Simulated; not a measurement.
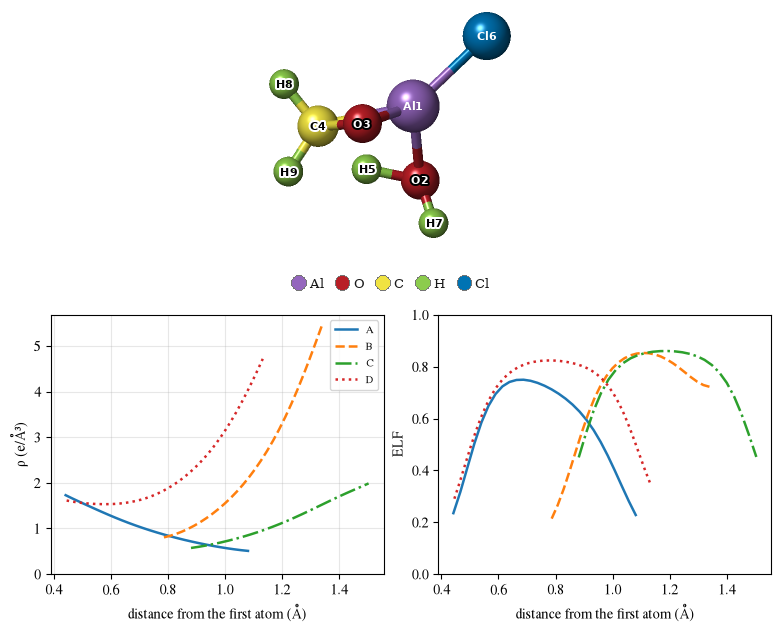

*CH4AlClO2. Total electron density and electron localisation function along straight lines between neighbouring atoms. The curves leave out the atomic cores. The structure is drawn too.*

A transition-state structure; geometry: PBE0-D4/def2-TZVP.

Method: RKS PBE0-D4/def2-TZVPP.

```xyz
9

Al   -0.3045   -0.7037    0.6264
O    -0.6212    1.1013    0.9682
O     1.2230   -0.8865   -0.0980
C     0.4295   -0.1391   -1.1069
H    -0.3472    0.9950   -0.1069
Cl   -1.5399   -1.9910    1.6824
H    -0.0139    1.6524    1.4747
H     0.1865   -0.7612   -1.9721
H     0.9876    0.7327   -1.4677
```

### Which curve belongs to which contact (Al–Cl, Al–O, C–Al and C–O)? The first atom named is at distance zero.

Curve A: C–Al (1.97 Å): ρ is about 0.59 e/Å³ halfway; the ELF peaks at about 0.75 in the valence shell of C, 0.7 Å from its nucleus, and is about 0.45 at the midpoint. Curve B: Al–O (1.70 Å): ρ is about 0.93 e/Å³ halfway; the ELF peaks at about 0.85 in the valence shell of O, 0.6 Å from its nucleus, and is about 0.40 at the midpoint. Curve C: Al–Cl (2.07 Å): ρ at the midpoint is about 0.77 e/Å³; the ELF peaks at about 0.85 in the valence shell of Cl, 0.9 Å from its nucleus, and is about 0.80 at the midpoint. Curve D: C–O (1.49 Å): ρ is about 1.7 e/Å³ halfway, with its minimum of 1.5 e/Å³ about 0.6 Å from C; the ELF peaks at about 0.80 between the atoms (a shared but strongly polarised pair).

The PBE0-D4/def2-TZVPP run behind this (9 atoms in its input) took 6 s of wall time on 4 threads of Intel Xeon at 2.5 GHz. Command: `dft run in.yaml --threads 4 --pin off --events-out ev --progress --plain --max-ram 9574MiB`. The host was shared with other jobs. The program was a development build.
